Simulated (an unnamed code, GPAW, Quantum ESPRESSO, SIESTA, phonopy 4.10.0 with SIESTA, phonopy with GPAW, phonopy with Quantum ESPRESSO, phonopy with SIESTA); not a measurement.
# RbVS3 (Pm-3m): frozen phonons in the unit cell, part 3 of 3

Wanted: relaxed cell and Γ modes of RbVS3 (Pm-3m), from more than one program.

Quantum ESPRESSO 7.5; DFT LDA, plane waves, GBRV ultrasoft pseudopotentials (first level; the others are named where they enter).

So far, highest optical zone-centre mode (no LO-TO term) (cm⁻¹): step 5 (force constants by phonopy, Quantum ESPRESSO LDA (own cell)) 323; step 8 (force constants by phonopy, GPAW LDA (own cell)) 318.

The structure was built from a prototype and need not be the compound's stable phase.

**12. From forces to phonons, SIESTA LDA DZP (own cell)**

Level of this step: DFT LDA, numerical atomic orbitals (DZP), PseudoDojo norm-conserving pseudopotentials converted to PSML (phonopy 4.10.0 with SIESTA).

Input file phonons.py:

```python
import numpy as np
import phonopy

ph = phonopy.load('phonopy_disp.yaml', produce_fc=False, is_nac=False)
f = np.load('forces.npy')
ph.forces = f - f.mean(axis=1, keepdims=True)
ph.produce_force_constants()
ph.symmetrize_force_constants()
ph.run_qpoints([[0, 0, 0]])
print('THz', np.round(ph.qpoints.frequencies[0], 3))
ph.set_irreps([0, 0, 0], degeneracy_tolerance=0.05)
ph.show_irreps()
```

The run is started by

```bash
python phonons.py
```

The program printed:

```text
THz [-2.55  -2.55  -2.55  -0.    -0.     0.     4.28   4.28   4.28   4.697
  4.697  4.697  9.842  9.842  9.842]

-------------------------------
  Irreducible representations
-------------------------------
q-point: [0. 0. 0.]
Point group: m-3m
Point group at q-point: m-3m

Original rotation matrices:

     1         2         3         4         5         6
 --------  --------  --------  --------  --------  --------
  1  0  0  -1  0  0   0 -1  0   0  1  0  -1  0  0   1  0  0
  0  1  0   0 -1  0   1  0  0  -1  0  0   0 -1  0   0  1  0
  0  0  1   0  0 -1   0  0  1   0  0 -1   0  0  1   0  0 -1

     7         8         9        10        11        12
 --------  --------  --------  --------  --------  --------
[...]
13        14        15        16        17        18
 --------  --------  --------  --------  --------  --------
[...]
37        38        39        40        41        42
[...]
43        44        45        46        47        48
[...]
Transformation matrix:

 1.000  0.000  0.000
 0.000  1.000  0.000
[...]
C2        sgd       C3        S6        C4        S4
[...]
C3        S6        C2        sgd       C3        S6
[...]
C4        S4        C3        S6        C4        S4
[...]
C3        S6        C2        sgd       C3        S6
 --------  --------  --------  --------  --------  --------
[...]
C2        sgd       C3        S6        C4        S4
 --------  --------  --------  --------  --------  --------
[...]
0  0 -1   0  0  1   0  0 -1   0  0  1   0  0 -1   0  0  1
  0 -1  0   0  1  0  -1  0  0   1  0  0   0  1  0   0 -1  0

Character table:

  1 (  -2.550): T1u
    ( 3,   0.0) ( 3, 180.0) ( 1,   0.0) ( 1, 180.0) ( 1, 180.0) ( 1,   0.0)
    ( 1,   0.0) ( 1, 180.0) ( 1, 180.0) ( 1,   0.0) ( 1, 180.0) ( 1,   0.0)
    ( 1, 180.0) ( 1,   0.0) ( 1, 180.0) ( 1,   0.0) ( 0,   0.0) ( 0,   0.0)
[...]
4 (  -0.000): T1u
[...]
7 (   4.280): T1u
[...]
10 (   4.697): T2u
[...]
13 (   9.842): T1u
[...]
( 0,   0.0) ( 0,   0.0) ( 1, 180.0) ( 1,   0.0) ( 0,   0.0) ( 0,   0.0)
    ( 1, 180.0) ( 1,   0.0) ( 0,   0.0) ( 0,   0.0) ( 1,   0.0) ( 1, 180.0)
```

Numbers from this step:

| Quantity | Value |
| --- | --- |
| highest optical zone-centre mode (no LO-TO term) | 328.3 cm⁻¹ |
| lowest optical zone-centre mode | -85.07 cm⁻¹ |

No LO-TO term; unit eigenvectors of the mass-weighted matrix. Modes at Γ, with each element's share of the kinetic energy (negative means imaginary):

```
mode  frequency (cm⁻¹)  symmetry  Rb %  V %  S %
   1             -85.1       T1u     6   74   20
   2             -85.1       T1u     6   74   20
   3             -85.1       T1u     6   74   20
   4               0.0       T1u    37   22   41
   5               0.0       T1u    37   22   41
   6               0.0       T1u    37   22   41
   7             142.8       T1u    57    1   42
   8             142.8       T1u    57    1   42
   9             142.8       T1u    57    1   42
  10             156.7       T2u     0    0  100
  11             156.7       T2u     0    0  100
  12             156.7       T2u     0    0  100
  13             328.3       T1u     0    4   96
  14             328.3       T1u     0    4   96
  15             328.3       T1u     0    4   96
```

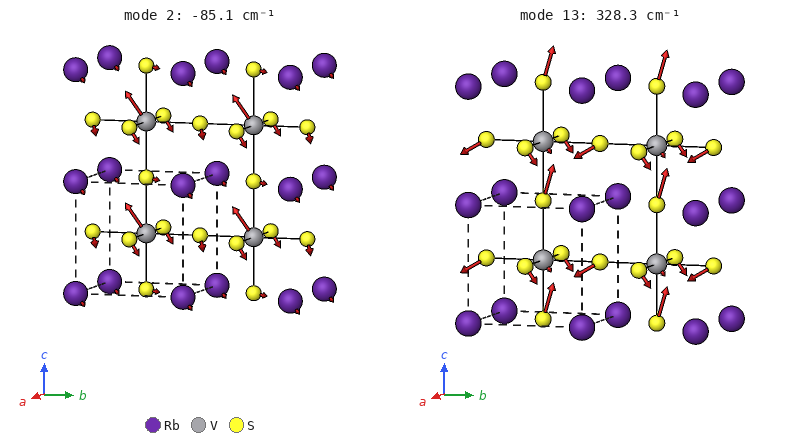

Displacement patterns of modes 2 and 13 at Γ; arrows are exaggerated. 1×2×2 cells are drawn. Some periodic images of atoms are drawn too.

The highest optical mode goes from 323 cm⁻¹ in the first level to 328 cm⁻¹, in a cell 1.4 % larger.

**13. Side by side: Quantum ESPRESSO LDA GBRV ultrasoft 40 (own cell) and SIESTA LDA DZP (own cell)**

Worked out from the results:

| Property | Result |
| --- | --- |
| root-mean-square difference | 22.59 cm⁻¹ |
| largest difference | 43.37 cm⁻¹ |

Optical modes, paired by symmetry label. Frequencies side by side, by row:

```
q (reciprocal lattice)  mode  Quantum ESPRESSO LDA GBRV ultrasoft 40 (own cell) (cm⁻¹)  SIESTA LDA DZP (own cell) (cm⁻¹)
                 0 0 0     1                                                     -41.7                            -85.07
                 0 0 0     2                                                     -41.7                            -85.07
                 0 0 0     3                                                     -41.7                            -85.07
                 0 0 0     7                                                     132.5                             142.8
                 0 0 0     8                                                     132.5                             142.8
                 0 0 0     9                                                     132.5                             142.8
                 0 0 0    10                                                     151.4                             156.7
                 0 0 0    11                                                     151.4                             156.7
                 0 0 0    12                                                     151.4                             156.7
                 0 0 0    13                                                       323                             328.3
                 0 0 0    14                                                       323                             328.3
                 0 0 0    15                                                       323                             328.3
```

The largest difference on the solved modes is 43.4 cm⁻¹, 13 % of the first level's highest frequency, on a mode that goes from 42i to 85i cm⁻¹.

**14. All levels side by side**

Results are set side by side.

Optical modes at the zone centre, no LO-TO term. Levels:

```
                                            level  volume (Å³/atom)  highest (cm⁻¹)  median (cm⁻¹)  lowest optical (cm⁻¹)  imaginary modes
Quantum ESPRESSO LDA GBRV ultrasoft 40 (own cell)             19.42             323            142                  -41.7                3
                          GPAW LDA 500 (own cell)             19.47           318.1          141.8                  -59.1                3
                        SIESTA LDA DZP (own cell)              19.7           328.3          149.7                  -85.1                3
```

The highest mode spans 318.1 to 328.3 cm⁻¹ over the rows.

**15. Outcome**

```json
{
 "space group after relaxation": "Pm-3m",
 "highest and lowest optical mode, Quantum ESPRESSO LDA GBRV ultrasoft 40 (own cell)": "323 and -42 cm⁻¹",
 "highest and lowest optical mode, GPAW LDA 500 (own cell)": "318 and -59 cm⁻¹",
 "highest and lowest optical mode, SIESTA LDA DZP (own cell)": "328 and -85 cm⁻¹",
 "highest optical zone-centre mode (no LO-TO term) (first level)": "323.0 cm⁻¹"
}
```

With Quantum ESPRESSO LDA the optical modes of RbVS3 at the zone centre run from 42i to 323 cm⁻¹, so the structure is a saddle point at this level. Each in its own relaxed cell, GPAW LDA 500 misses Quantum ESPRESSO LDA GBRV ultrasoft 40 by 2.8 %, and SIESTA LDA DZP, the farthest, misses it by 7.0 % of its highest frequency (root mean square). GPAW LDA 500 (own cell) and SIESTA LDA DZP (own cell) stand 4.7 % apart by the same measure. Imaginary modes count as negative numbers here; near zero a small change of the force constants moves a frequency far, so these shares overstate differences in soft modes and another measure could rank the levels otherwise. Every level has imaginary modes at the zone centre, so this structure is a saddle point. These are harmonic frequencies at zero temperature: anharmonic shifts and linewidths and thermal expansion are left out. In a metal the frequencies hang on the k mesh and the smearing, most of all near Kohn anomalies. The runs are without spin polarisation, although the cell has an odd electron count or an open d or f shell, so a magnetic state was not tested. The unnamed code's run uses PAW files made for PBE under another functional. The structure is a hypothetical one, built on a prototype. The electrons are smeared by 0.1 eV in the forces, which acts like an electron temperature; in a metal or semimetal, modes can move by several per cent with it and with the k mesh.

Wall times in the study that this comes from, which may hold more runs than are used here (LDA, RbVS3, 5 atoms), on shared hosts:

| program | run | k-mesh | cutoff | basis | supercell | hardware | wall time |
| --- | --- | --- | --- | --- | --- | --- | --- |
| unnamed code | SCF | 4×4×4 | 420 eV | – | – | 2 threads of Arm Neoverse V1 | 1.4 s |

[Host names and launcher messages were left out of these logs when they were recorded.]

[Logs are printed without paths, hosts, clocks, repeated set-up lines and the standing remarks that a program may print on its own settings, such as how far it seeks lower states.]

[Hosts, paths, dates, database ids (printed as entryN), source tags and the programs' standing remarks are cut or masked in the printed files.]
